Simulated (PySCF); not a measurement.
**NMR shielding calculation, with input and output: C3H6Cl2**

System: C3H6Cl2, SMILES CCC(Cl)Cl.
Method: GIAO PBE0/pcSseg-1 NMR shielding, non-relativistic, gas phase (PySCF 2.14.0).

The geometry comes from this level: GFN2-xTB, MD frame at 6975 fs, 150 K. Figures and captions count atoms from 1; the log counts them from 0 in places.

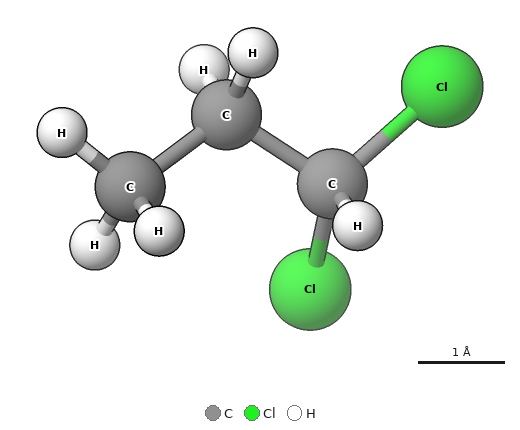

*The input geometry (ball-and-stick view, seen at a tilt).*

Bond lengths as drawn: C–C 1.50 to 1.53 Å, C–Cl 1.78 to 1.79 Å and C–H 1.06 to 1.10 Å.

## The input
```
{"job": {"kind": "nmr", "xc": "PBE0", "basis": "pcSseg-1", "pop": false}, "charge": 0, "multiplicity": 1}
C      1.020135    -2.847820    -0.851062
C      1.027325    -1.806527     0.274494
C      2.333322    -1.778513     1.018503
Cl     3.681847    -1.215825    -0.013671
Cl     2.114128    -0.719470     2.430957
H      1.306315    -3.794900    -0.484445
H      1.646283    -2.566413    -1.663680
H      0.035342    -2.944495    -1.247529
H      0.297731    -2.136162     1.026989
H      0.785567    -0.798529    -0.033888
H      2.550072    -2.781112     1.376364
```

The first line tells a small driver script what to run in PySCF; the rest is the geometry in Å.

Run as:
```bash
OMP_NUM_THREADS=1 python <driver script> task.json out
```

## Log
```
coarse grid: 10232 points
cycle   1  E = -1037.7535708796  dE =  4.521e-01  |g| = 4.186e-01  |ddm| = 2.857e+00
cycle   2  E = -1037.7206290555  dE =  3.294e-02  |g| = 5.820e-01  |ddm| = 8.415e-01
cycle   3  E = -1037.7982847293  dE = -7.766e-02  |g| = 6.666e-02  |ddm| = 4.946e-01
cycle   4  E = -1037.7992205249  dE = -9.358e-04  |g| = 2.767e-02  |ddm| = 7.653e-02
cycle   5  E = -1037.7994089602  dE = -1.884e-04  |g| = 5.172e-03  |ddm| = 2.939e-02
cycle   6  E = -1037.7994153171  dE = -6.357e-06  |g| = 1.134e-03  |ddm| = 6.889e-03
final grid: 89352 points
cycle   7  E = -1037.8276051233  dE = -3.326e-05  |g| = 7.508e-03  |ddm| = 2.085e-02
cycle   8  E = -1037.8275982911  dE =  6.832e-06  |g| = 8.818e-03  |ddm| = 1.260e-02
cycle   9  E = -1037.8276176057  dE = -1.931e-05  |g| = 1.402e-03  |ddm| = 8.127e-03
cycle  10  E = -1037.8276180013  dE = -3.956e-07  |g| = 3.392e-04  |ddm| = 1.581e-03
cycle  11  E = -1037.8276180285  dE = -2.715e-08  |g| = 4.518e-05  |ddm| = 2.675e-04
cycle  12  E = -1037.8276180289  dE = -4.575e-10  |g| = 1.170e-05  |ddm| = 5.809e-05
```

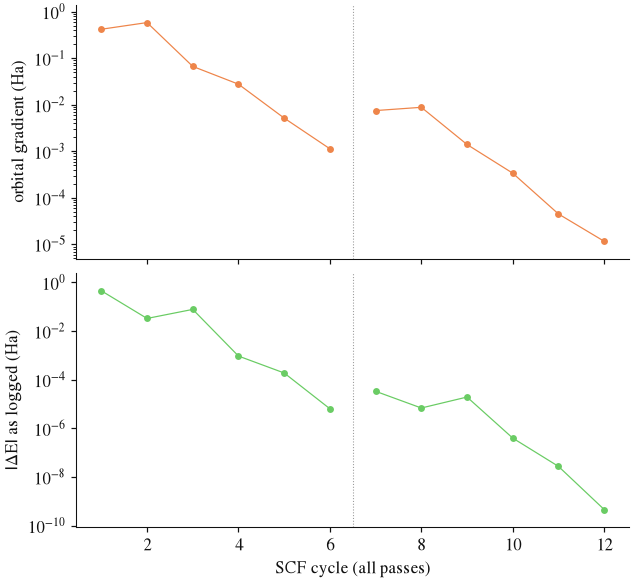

*Convergence of the self-consistent field: orbital gradient and size of the energy change against the SCF cycle. The dotted line marks the change from a coarse to the final integration grid.*

The first 6 cycles use a coarse grid, the final grid takes over at cycle 7, and the field converges after 12 cycles in all.

```
converged SCF energy = -1037.8276180289

GIAO shielding tensors (ppm)
atom      isotropic    diamagn.    paramagn.     s11        s22        s33       span
  0 C      176.966     245.337     -68.371    165.066    172.167    193.665     28.598
  1 C      143.757     244.726    -100.969    121.116    143.510    166.646     45.531
  2 C       95.709     249.910    -154.201     55.549    114.123    117.455     61.906
  3 Cl     701.622    1145.255    -443.633    482.417    603.594   1018.855    536.438
  4 Cl     653.129    1146.350    -493.221    354.193    589.638   1015.557    661.364
  5 H       31.949      28.716       3.233     27.508     29.906     38.432     10.925
  6 H       31.083      28.954       2.129     26.030     30.625     36.594     10.564
  7 H       31.256      30.109       1.147     26.447     28.127     39.196     12.749
  8 H       29.521      30.923      -1.402     23.573     30.659     34.331     10.758
  9 H       29.842      29.628       0.214     26.022     30.192     33.312      7.291
 10 H       26.355      29.389      -3.033     22.777     26.308     29.981      7.205
```

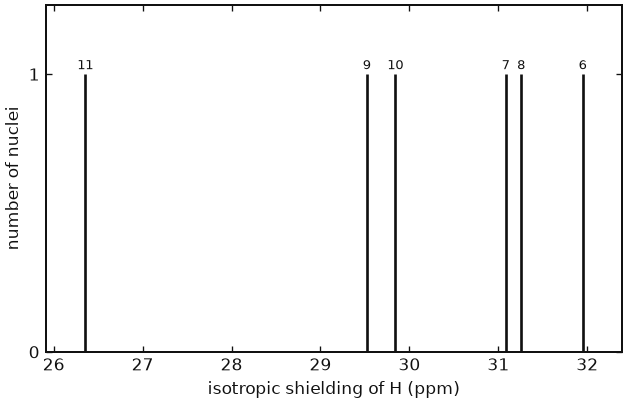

*Isotropic shieldings of the hydrogen nuclei in this fixed geometry, labelled by atom number; shielding grows to the right, so chemical shift grows to the left.*

The least shielded is H11 (26.4 ppm), the most shielded H6 (31.9 ppm).

## Results in brief

```tsv
quantity	value
outcome	converged
total energy	−1037.827618 hartree
HOMO	−8.65 eV
LUMO	0.07 eV
dipole moment	2.35 D
isotropic shielding, C	95.7 to 177.0 ppm
isotropic shielding, Cl	653.1 to 701.6 ppm
isotropic shielding, H	26.4 to 31.9 ppm
hardware	1 CPU thread, shared host
wall time	6.7 s
peak memory	0.66 GiB
```

Hardware used: one thread of Intel Xeon 6985P-C. The machine was shared with other jobs.
